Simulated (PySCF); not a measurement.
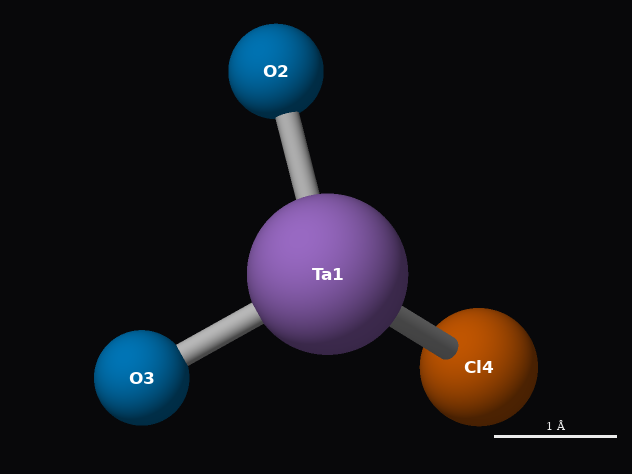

Atoms carry their numbers in the input. Charge 0, singlet. The geometry was computed by an optimisation with PBE/def2-SVP with core potentials.

Estimate the angles O2–Ta1–O3, O2–Ta1–Cl4.

| angle | degrees |
| --- | --- |
| O2–Ta1–O3 | 104.5 |
| O2–Ta1–Cl4 | 107.3 |

The search tried a few shapes and spins; others may lie lower.

The calculation behind this (4 atoms in its input) took 22 s of wall time on 4 threads (processor not recorded).
